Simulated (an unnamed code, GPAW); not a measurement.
# Geometry or basis: what sets the conductance of CN in line between two Au chains, part 2 of 3

Aim: the conductance of CN in line between two Au chains after relaxation, and whether geometry, basis or functional moves it most.

GPAW 26.7.0 and the unnamed code; unnamed-code plane waves; relaxation of the junction with the lead ends held (the session's first sound run).

So far. Step 2 (Relaxing the atoms): The relaxation lowered the energy of the cell by 0.609 eV.

### Step 3. Plane waves, PBE

A plane-wave run comes first: its basis does not favour the atoms, so it serves as the reference for the orbital bases.

This step: unnamed-code plane waves; Landauer transmission by layers, zero bias (unnamed code).

Input file input.yaml:

```yaml
crystal:
  lattice:
    - [9.0, 0.0, 0.0]
    - [0.0, 9.0, 0.0]
    - [0.0, 0.0, 33.6341]
  atoms:
    - { symbol: Au, position: [0.5, 0.5, 0.0386512498] }
    - { symbol: Au, position: [0.5, 0.5, 0.1159537493] }
    - { symbol: Au, position: [0.5, 0.5, 0.1932562489] }
    - { symbol: Au, position: [0.5, 0.5, 0.2705587484] }
    - { symbol: Au, position: [0.5871148199, 0.4849785468, 0.3473257213] }
    - { symbol: Au, position: [0.506743057, 0.4942858617, 0.4238559609] }
    - { symbol: C, position: [0.5033820642, 0.4926880116, 0.482567439] }
    - { symbol: "N", position: [0.5030101856, 0.4921354246, 0.5174620054] }
    - { symbol: Au, position: [0.4992506365, 0.4863073409, 0.5780565647] }
    - { symbol: Au, position: [0.4738425798, 0.4105809276, 0.6530844635] }
    - { symbol: Au, position: [0.5, 0.5, 0.7294412516] }
    - { symbol: Au, position: [0.5, 0.5, 0.8067437511] }
    - { symbol: Au, position: [0.5, 0.5, 0.8840462507] }
    - { symbol: Au, position: [0.5, 0.5, 0.9613487502] }
kpoints:
  mp_grid: { grid: [1, 1, 3] }
hamiltonian:
  xc: pbe
scf:
  occupations: { method: fermi_dirac, width: 0.1 }
output:
  transmission:
    leads: [[0, 1]]
    e_range: [-2, 2]
    de: 0.025
    kmesh: [1, 1]
    reduced_basis: true
  write_potential: true
  write_density: true
  volumetric_format: npy
```

The run is started by

```console
> dft run input.yaml --threads 4 --pin off --max-ram 8192MiB --backend cpu --events-out ev --progress --plain --runs-dir out
```

Numbers of over 12 decimals in the logs are rounded to 6 here.

The program printed:

```text
[...]
Crystal: 14 atoms, lattice volume = 2724.362 Å³
Basis set: ecut = 420 eV, 53261 PW (Γ)
Bands: 143, of which v1, the nominal top of the filled ones, is band 119 counted from 1 (118 counted from 0)
Symmetry: 1 space group operations
[...]
k-points: 2 of 3 (time reversal used)
[...]
SCF iter   1: F=—  HF=-158409.225496 eV  |F-HF|=—  |Δ(HF+E_count)|=         —  Δρ=2.49e-3  dr2=3.14e-1  ethr=1.77e-3  ⟨swp⟩=8.5  Hψ=1094  notcnv=0  defer=24
[...]
SCF iter  12: F=-158409.182096 eV  HF=-158409.182096 eV  |F-HF|=4.35e-8  |Δ(HF+E_count)|=   2.98e-8  Δρ=9.98e-7  dr2=6.92e-8  ethr=4.22e-11  ⟨swp⟩=22.5  Hψ=1271  notcnv=0
SCF 1 converged in 12 iterations: F = -158409.182096 eV  dr2 = 6.92e-8
[...]
transmission: 43 of 258 steps passed
transmission: 86 of 258 steps passed
[...]
transmission: 258 of 258 steps passed
WARN: The output density's exchange-correlation potential varies sharply where the density is thin. Do not read a vacuum level from v_tot or v_xc, or from such a field of the output density. On a cell that repeats whose density bears no net charge and no dipole along the vacuum's axis use v_es (v_loc + v_h of the components); under efield.dipole_correction with no amplitude use v_es + v_field, which holds any externa [...]
SCF converged after 12 iterations
Free energy (F): -158409.182096 eV
[...]
Internal energy: -158408.784006 eV  (E = F + TS)
E sigma→0 (E₀):  -158408.983051 eV
Entropy (-TS):   -0.398090 eV (-28.435 meV/atom)
Fermi energy:    -4.374471 eV
[...]
--- Band table (eV) ---
  k-point 0: bands = [... 115 lower, -4.6676, -4.5686, -4.5662, -4.5568, -4.0342, -3.3092, -2.2219, -1.5103, ... 20 higher]
  k-point 1: bands = [... 115 lower, -4.6621, -4.5717, -4.5676, -4.5212, -4.0895, -3.2358, -2.3332, -1.3746, ... 20 higher]
--- Transmission ---
  basis      : 717 plane waves across, 43 finite elements along
  points     : 1, standing for a mesh of 1 x 1
  filling    : by the input's occupations and mesh, since the crystals that have channels conduct as metals do. If one of these is a semiconductor, that mesh has misplaced its level
  energies   : 161 from -2.000000 to 2.000000 eV about the Fermi level, 0.025000 eV apart; the leads are filled to 0.000000 eV, and channels, transmission and decay are at 0.000000 eV
  crystal 0  : Au1, at the sites [0, 1], period 2.6000 Å, over 20.80 Å; its Hamiltonian steps by up to 48.2 meV: too much for a lead, lay more layers or, if its atoms are ordered, name the step of that order
    offset         : up to 0.0000 Å between an atom of the period and one for which it stands
    filled         : 100.7 meV over the level at which it is neutral
    channels       : 1.000000e0 a spin
    conductance    : 9.7705e13 S/m² at 300 K; may be off by some 0.0 % by where its bands' edges are placed, 66.3 % from the distance to neutral
  junction   : crystal 0 to crystal 0, 0.70 to 31.73 Å
    transmission   : 5.271676e-2 a spin
    error estimate : 1.662070e-6 a spin from the reduction of the transverse basis, at the most 1.022226e-2 at -1.875000 eV
    conductance    : 5.0905e12 S/m² at 300 K (5.0976e12 on every other energy)
    error estimate : 0.1 % from the energy spacing and 0.0 % from band edges of the leads and from resonances (wavevectors taken as independent; lower de), 0.0 % from the reduction of the transverse basis, 21.3 % from the steps of its leads' Hamiltonians or their offsets (lay more layers), 31.9 % from the distance to neutral
    resistance     : 1.8621e-1 Ω µm² beyond half of each lead's own
```

Run time: 58 s. Hardware: 4 threads of Intel Xeon 6975P-C (Granite Rapids), shared host; peak memory 3.5 GiB.

Numbers from this step:

| Quantity | Value |
| --- | --- |
| free energy | -158409.1821 eV |
| lead level | 0 eV from the Fermi level |
| transmission at the Fermi level (one spin) | 0.05272 |
| open channels of the lead at the Fermi level (one spin) | 1 |
| step of the potential along the lead | 48.2 meV |
| offset of the lead | 0 Å |
| filling of the lead less its bulk value, in size | 100.7 meV |
| conductance | 0.05322 G₀ |

One spin. Table of transmission, zone mean by energy, zero at the Fermi level:

| energy (eV) | transmission, zone mean |
| --- | --- |
| -2.000 | 1.75 |
| -1.800 | 1.88 |
| -1.725 | 1.96 |
| -1.600 | 0.674 |
| -1.425 | 1.51 |
| -1.400 | 1.09 |
| -1.250 | 1.56 |
| -1.200 | 0.827 |
| -1.075 | 1.48 |
| -1.000 | 1.30 |
| -0.900 | 1.22 |
| -0.800 | 1.21 |
| -0.600 | 0.520 |
| -0.400 | 0.119 |
| -0.200 | 0.102 |
| 0.000 | 0.0527 |
| 0.200 | 0.0367 |
| 0.400 | 0.0292 |
| 0.600 | 0.0261 |
| 0.800 | 0.0252 |
| 1.000 | 0.0260 |
| 1.200 | 0.0282 |
| 1.400 | 0.0318 |
| 1.600 | 0.0370 |
| 1.800 | 0.0440 |
| 2.000 | 0.0531 |

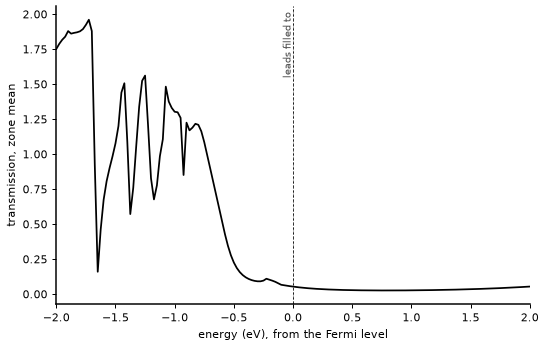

Transmission, zone mean, plotted against energy.

One spin. The open channels, zone mean by energy, zero at the Fermi level:

| energy (eV) | open channels, zone mean |
| --- | --- |
| -2.000 | 3 |
| -1.800 | 3 |
| -1.600 | 3 |
| -1.400 | 5 |
| -1.200 | 5 |
| -1.000 | 6 |
| -0.800 | 4 |
| -0.600 | 4 |
| -0.400 | 4 |
| -0.200 | 3 |
| 0.000 | 1 |
| 0.200 | 1 |
| 0.400 | 1 |
| 0.600 | 1 |
| 0.800 | 1 |
| 1.000 | 1 |
| 1.200 | 1 |
| 1.400 | 1 |
| 1.600 | 1 |
| 1.800 | 1 |
| 2.000 | 1 |

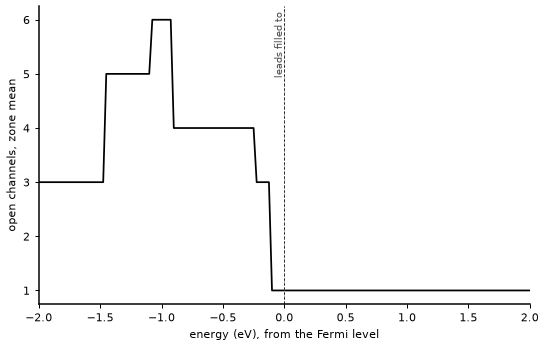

Open channels, zone mean, plotted against energy.

Crystal 0, spin -, k parallel (0, 0); distinct values, listed up to 1.5 1/Å. Table of Im kz of the slowest decaying states by energy, zero at the Fermi level:

| energy (eV) | decay 1 (Å⁻¹) | decay 2 (Å⁻¹) | decay 3 (Å⁻¹) | decay 4 (Å⁻¹) |
| --- | --- | --- | --- | --- |
| -2.000 | 0.628 | 0.713 | 0.713 | 1.45 |
| -1.500 | 0.229 | 0.230 | 0.427 | 1.41 |
| -1.000 | 1.36 | 1.36 | 1.47 | - |
| -0.500 | 0.587 | 0.587 | 1.31 | 1.32 |
| 0.000 | 0.124 | 0.124 | 0.248 | 0.788 |
| 0.500 | 0.264 | 0.264 | 0.435 | 0.905 |
| 1.000 | 0.327 | 0.327 | 0.548 | 0.986 |
| 1.500 | 0.360 | 0.360 | 0.625 | 1.05 |
| 2.000 | 0.370 | 0.370 | 0.682 | 1.03 |

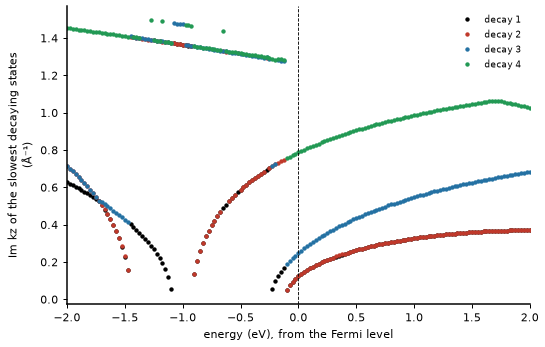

Im kz of the slowest decaying states, plotted against energy.

Crystal 0, spin -, k parallel (0, 0). Re kz of states that move upwards against energy, zero at the Fermi level:

| energy (eV) | channel 1 (Å⁻¹) | channel 2 (Å⁻¹) | channel 3 (Å⁻¹) | channel 4 (Å⁻¹) | channel 5 (Å⁻¹) | channel 6 (Å⁻¹) |
| --- | --- | --- | --- | --- | --- | --- |
| -2.0000 | -0.692 | -0.692 | 0.645 | - | - | - |
| -1.7500 | -0.613 | -0.612 | 0.680 | - | - | - |
| -1.5000 | -0.539 | -0.538 | 0.717 | - | - | - |
| -1.2500 | -0.467 | -0.467 | 0.521 | 0.521 | 0.758 | - |
| -1.0000 | -0.396 | -0.396 | 0.206 | 0.806 | 0.906 | 0.906 |
| -0.7500 | -0.323 | -0.322 | 0.396 | 0.868 | - | - |
| -0.5000 | -0.242 | -0.241 | 0.516 | 0.956 | - | - |
| -0.2500 | -0.137 | -0.137 | 0.604 | 1.15 | - | - |
| 0.0000 | 0.670 | - | - | - | - | - |
| 0.2500 | 0.721 | - | - | - | - | - |
| 0.5000 | 0.762 | - | - | - | - | - |
| 0.7500 | 0.797 | - | - | - | - | - |
| 1.0000 | 0.828 | - | - | - | - | - |
| 1.2500 | 0.856 | - | - | - | - | - |
| 1.5000 | 0.883 | - | - | - | - | - |
| 1.7500 | 0.907 | - | - | - | - | - |
| 2.0000 | 0.931 | - | - | - | - | - |

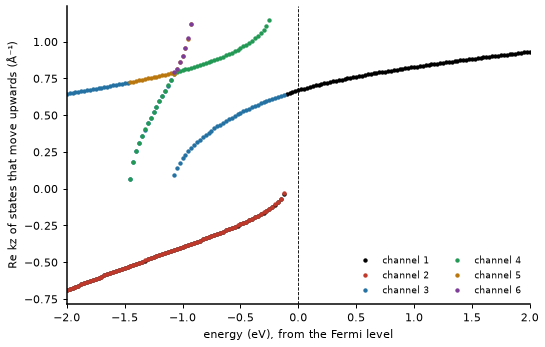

Re kz of states that move upwards, plotted against energy.

The electrostatic potential energy of an electron (with the applied field's), less the Fermi level, planar mean oscillates, so the rows of the table below give means over windows of 2.54 Å about each position, cut where the curve ends. Its maxima inside the range that stand out by 2 % of the span (Å: eV): 2.5: 6.09, 5.2: 6.08, 7.8: 6.09, 10.5: 6.00, 12.9: 5.94, 15.4: 5.94, 16.9: 5.78, 18.2: 6.07, 20.8: 6.01, 23.2: 6.00, 25.9: 6.10, 28.4: 6.08, 31.1: 6.09. Its minima: 1.3: 4.48, 3.9: 4.44, 6.4: 4.50, 9.1: 4.42, 11.7: 4.42, 14.2: 4.35, 16.1: 5.14, 17.3: 5.33, 19.4: 4.43, 22.0: 4.47, 24.5: 4.43, 27.2: 4.51, 29.7: 4.45, 32.3: 4.47.

Electrostatic potential energy of an electron (with the applied field's), less the Fermi level, planar mean against z; means over each step:

| z (Å) | electrostatic potential energy of an electron (with the applied field's), less the Fermi level, planar mean (eV) |
| --- | --- |
| 1.27 | 5.27 |
| 3.81 | 5.26 |
| 6.35 | 5.29 |
| 8.89 | 5.23 |
| 11.43 | 5.21 |
| 13.97 | 5.14 |
| 16.51 | 5.54 |
| 19.05 | 5.23 |
| 21.59 | 5.24 |
| 24.13 | 5.23 |
| 26.67 | 5.30 |
| 29.21 | 5.27 |
| 31.75 | 5.29 |

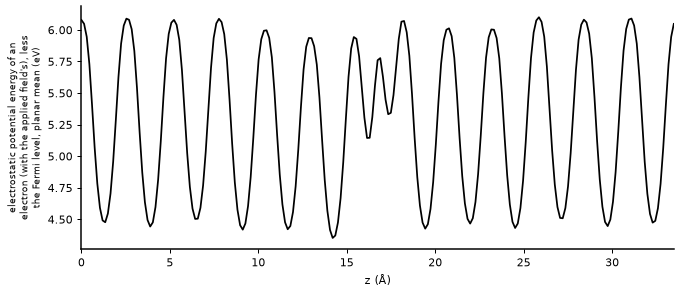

Electrostatic potential energy of an electron (with the applied field's), less the Fermi level, planar mean, plotted against z.

The valence density, planar mean oscillates, so the rows of the table below give means over windows of 2.54 Å about each position, cut where the curve ends. Its maxima inside the range that stand out by 2 % of the span (Å: e/Å³): 1.3: 0.211, 3.9: 0.211, 6.4: 0.209, 9.1: 0.211, 11.7: 0.212, 14.2: 0.210, 17.3: 0.0586, 19.4: 0.212, 22.0: 0.213, 24.5: 0.211, 27.2: 0.209, 29.7: 0.211, 32.3: 0.211. Its minima: 2.5: 0.0155, 5.2: 0.0150, 7.8: 0.0153, 10.3: 0.0152, 13.0: 0.0152, 15.4: 0.0236, 18.2: 0.0194, 20.6: 0.0169, 23.3: 0.0153, 25.9: 0.0153, 28.4: 0.0150, 31.1: 0.0155.

Table of valence density, planar mean by z; means over each step:

| z (Å) | valence density, planar mean (e/Å³) |
| --- | --- |
| 1.27 | 0.0920 |
| 3.81 | 0.0919 |
| 6.35 | 0.0921 |
| 8.89 | 0.0919 |
| 11.43 | 0.0923 |
| 13.97 | 0.0919 |
| 16.51 | 0.0413 |
| 19.05 | 0.0936 |
| 21.59 | 0.0927 |
| 24.13 | 0.0917 |
| 26.67 | 0.0917 |
| 29.21 | 0.0912 |
| 31.75 | 0.0911 |

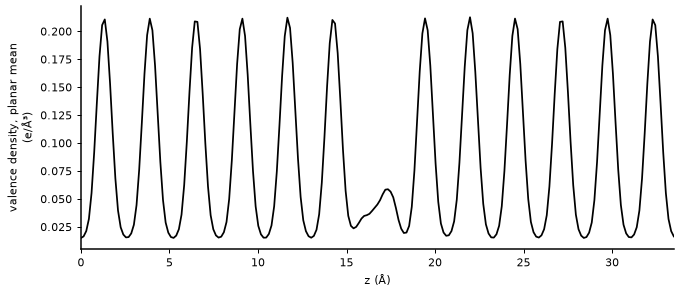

Valence density, planar mean against z.

The largest of the program's own error estimates on the conductance is 32 %. T at the Fermi level is 0.0527; the potential still steps by 48.2 meV from one lead period to the next, more than the program accepts for a lead, so the cell is too short for a firm reference, and the program's own error estimates apply.

### Step 4. GPAW, dzp

Localised orbitals split the wire into layers that couple to their neighbours alone, which is what the Green's function method needs; double zeta with polarisation is the usual level for numbers.

This step: GPAW LCAO, PAW setups; Landauer transmission from Green's functions with principal layers (ASE), zero bias (GPAW 26.7.0).

Input file run.py:

```python
import json
import numpy as np
from ase import Atoms
from ase.transport.calculators import TransportCalculator
from gpaw import GPAW, FermiDirac
from gpaw.lcao.tools import get_lcao_hamiltonian
from scipy.linalg import eigh

# The junction with lead layers at both ends, along the third cell vector
device = Atoms(
    ['Au', 'Au', 'Au', 'Au', 'Au', 'Au', 'C', 'N', 'Au', 'Au', 'Au', 'Au', 'Au', 'Au'],
    positions=[
        [4.50000, 4.50000, 1.30000],
        [4.50000, 4.50000, 3.90000],
        [4.50000, 4.50000, 6.50000],
        [4.50000, 4.50000, 9.10000],
        [5.28403, 4.36481, 11.68199],
        [4.56069, 4.44857, 14.25601],
        [4.53044, 4.43419, 16.23072],
        [4.52709, 4.42922, 17.40437],
        [4.49326, 4.37677, 19.44241],
        [4.26458, 3.69523, 21.96591],
        [4.50000, 4.50000, 24.53410],
        [4.50000, 4.50000, 27.13410],
        [4.50000, 4.50000, 29.73410],
        [4.50000, 4.50000, 32.33410]],
    cell=[[9.0, 0.0, 0.0], [0.0, 9.0, 0.0], [0.0, 0.0, 33.6341]],
    pbc=True)

# One principal layer of the lead: the first 3 atoms of the device
lead = Atoms(
    ['Au', 'Au', 'Au'],
    positions=[
        [4.50000, 4.50000, 1.30000],
        [4.50000, 4.50000, 3.90000],
        [4.50000, 4.50000, 6.50000]],
    cell=[[9.0, 0.0, 0.0], [0.0, 9.0, 0.0], [0.0, 0.0, 7.8]],
    pbc=True)

settings = dict(mode='lcao', basis='dzp', xc='PBE', h=0.18,
                occupations=FermiDirac(0.1), maxiter=250,
                mixer=dict(beta=0.1, nmaxold=8, weight=100.0),
                convergence=dict(density=0.0001))
energies = np.arange(-2, 2 + 1e-9, 0.025)
eta = 0.0001
n1, n2 = 1, 1
# k and -k transmit alike, so half of the mesh across the current serves
mesh = [(i, j) for i in range(n1) for j in range(n2) if (i, j) <= (-i % n1, -j % n2)]
weights = np.array([1 if (i, j) == (-i % n1, -j % n2) else 2 for i, j in mesh]) / (n1 * n2)

# [... helper functions left out ...]
fermi_lead = ground_state(lead, (1, 1, 15), 'lead.txt')
fermi_device = ground_state(device, (1, 1, 3), 'device.txt')
# [... loop over the mesh left out, but for ...]
        # Shift the lead onto the potential of the device's first layer
        shift = ((H[:, 0, 0] - H0[:, 0, 0]) / S0[0, 0]).real.mean()
# [...]
kT = 8.617333e-5 * 300
bias = [0.1, 0.2, 0.5, 1.0, 1.5, 2.0]
# [... integrals and printing left out ...]
```

The run is started by

```console
> OMP_NUM_THREADS=1 OPENBLAS_NUM_THREADS=1 python run.py
```

The program printed:

```text
basis functions: device 206, principal layer 45
Fermi level: lead -4.6464 eV, device -4.6369 eV; lead shifted by 0.0013 eV
largest coupling past the next layer 2.46e-07 eV, largest misfit of the first layer 0.121 eV
  E-E_F (eV)   T (one spin)  [channel counts left out]
    -2.000    1.6912e+00
    -1.975    1.7265e+00
    -1.950    1.7530e+00
    -1.925    1.7719e+00
    -1.900    1.7844e+00
    -1.875    1.7917e+00
    -1.850    1.7953e+00
    -1.825    1.7974e+00
    -1.800    1.8012e+00
    -1.775    1.8108e+00
    -1.750    1.8324e+00
    -1.725    1.8701e+00
    -1.700    1.8941e+00
    -1.675    1.6046e+00
    -1.650    3.6513e-01
    -1.625    2.7658e-01
[...]
1.825    4.4076e-02
     1.850    4.4983e-02
     1.875    4.5921e-02
     1.900    4.6892e-02
     1.925    4.7897e-02
     1.950    4.8935e-02
     1.975    5.0008e-02
     2.000    5.1116e-02
conductance at 300 K: 0.055217 G0 a cell; thermopower 16.56 uV/K
current from the zero-bias T(E) at 0.1 V: 0.43065 uA
current from the zero-bias T(E) at 0.2 V: 0.88058 uA
current from the zero-bias T(E) at 0.5 V: 2.4083 uA
current from the zero-bias T(E) at 1.0 V: 4.9496 uA
current from the zero-bias T(E) at 1.5 V: 13.141 uA
current from the zero-bias T(E) at 2.0 V: 31.555 uA
```

Numbers from this step:

* conductance: 0.05522 G₀
* largest coupling past the next principal layer: 2.46e-7 eV
* largest misfit of the first principal layer: 0.1208 eV
* shift that aligns the lead: 0.001339 eV
* basis functions of the junction: 206
* basis functions of a principal layer: 45
* transmission at the Fermi level (one spin): 0.05440

One spin. The transmission, zone mean by energy, zero at the Fermi level:

| energy (eV) | transmission, zone mean |
| --- | --- |
| -2.0000 | 1.69 |
| -1.7500 | 1.83 |
| -1.7000 | 1.89 |
| -1.5000 | 0.878 |
| -1.3750 | 1.43 |
| -1.2500 | 0.869 |
| -1.1250 | 1.39 |
| -1.0000 | 1.12 |
| -0.9500 | 1.27 |
| -0.7500 | 0.874 |
| -0.5000 | 0.133 |
| -0.2500 | 0.0921 |
| 0.0000 | 0.0544 |
| 0.2500 | 0.0377 |
| 0.5000 | 0.0311 |
| 0.7500 | 0.0286 |
| 1.0000 | 0.0287 |
| 1.2500 | 0.0308 |
| 1.5000 | 0.0349 |
| 1.7500 | 0.0415 |
| 2.0000 | 0.0511 |

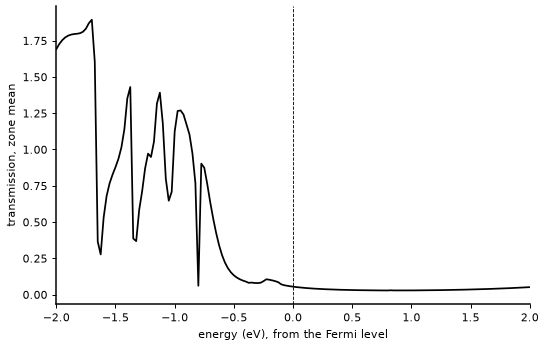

Transmission, zone mean against energy.

Not self-consistent under bias; the bias window is split evenly. Current through one cell, from the zero-bias transmission against bias:

| bias (V) | current through one cell, from the zero-bias transmission (μA) |
| --- | --- |
| 0.100 | 0.431 |
| 0.200 | 0.881 |
| 0.500 | 2.41 |
| 1.000 | 4.95 |
| 1.500 | 13.1 |
| 2.000 | 31.6 |

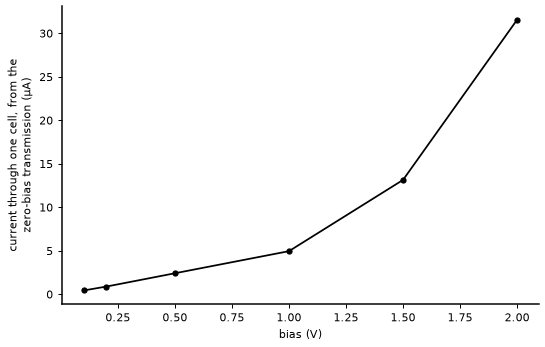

Current through one cell, from the zero-bias transmission, plotted against bias.

Transmission of the three most open eigenchannels against energy, zero at the Fermi level:

| energy (eV) | channel 1 | channel 2 | channel 3 |
| --- | --- | --- | --- |
| -2.000 | 0.842 | 0.648 | 0.201 |
| -1.800 | 0.836 | 0.827 | 0.138 |
| -1.600 | 0.260 | 0.170 | 0.100 |
| -1.400 | 0.657 | 0.604 | 0.0915 |
| -1.200 | 0.654 | 0.256 | 0.0387 |
| -1.000 | 0.868 | 0.241 | 0.0140 |
| -0.800 | 0.0362 | 0.0246 | 6.3e-5 |
| -0.600 | 0.148 | 0.0751 | 0.0490 |
| -0.400 | 0.0712 | 0.0105 | 0.00819 |
| -0.200 | 0.101 | 9.7e-4 | 3.8e-4 |
| 0.000 | 0.0544 | 0 | 0 |
| 0.200 | 0.0399 | 0 | 0 |
| 0.400 | 0.0331 | 0 | 0 |
| 0.600 | 0.0297 | 0 | 0 |
| 0.800 | 0.0283 | 0 | 0 |
| 1.000 | 0.0287 | 0 | 0 |
| 1.200 | 0.0302 | 0 | 0 |
| 1.400 | 0.0330 | 0 | 0 |
| 1.600 | 0.0373 | 0 | 0 |
| 1.800 | 0.0432 | 0 | 0 |
| 2.000 | 0.0511 | 0 | 0 |

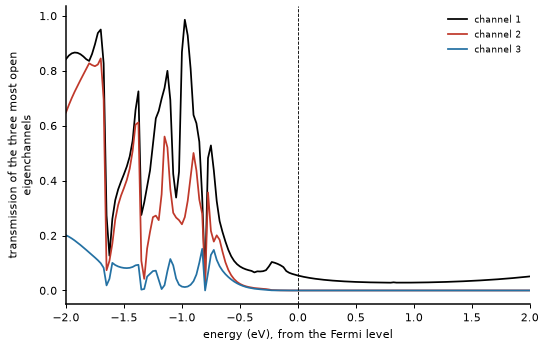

Transmission of the three most open eigenchannels, plotted against energy.

At the Fermi level T is 0.0544 against 0.0527 in plane waves. Couplings past the next layer reach 2.5e-7 eV, small enough to drop; the matrix elements of the cell's first layer differ from the bulk lead's by up to 0.12 eV. That layer keeps its own values in the calculation, and only beyond it is the lead taken as perfect. The Fermi levels of lead and junction count from different zeros of potential, one for each periodic cell; with both set to zero, the small remaining shift is what aligns them. Without spin-orbit coupling, which is large for these atoms, channel counts and T are those of the scalar-relativistic bands. By hand: G = 0.05522 × 77.48 μS = 4.28 μS, a resistance of 234 kΩ; at 0.1 V a linear junction would pass 0.428 μA, and the integral over the bias window gives 0.431 μA.

[end of part 2 of 3]

[Logs are printed without paths, hosts, clocks, repeated set-up lines and the standing remarks that a program may print on its own settings, such as how far it seeks lower states.]

[Hosts, paths, dates, database ids (printed as entryN), source tags and the programs' standing remarks are cut or masked in the printed files.]
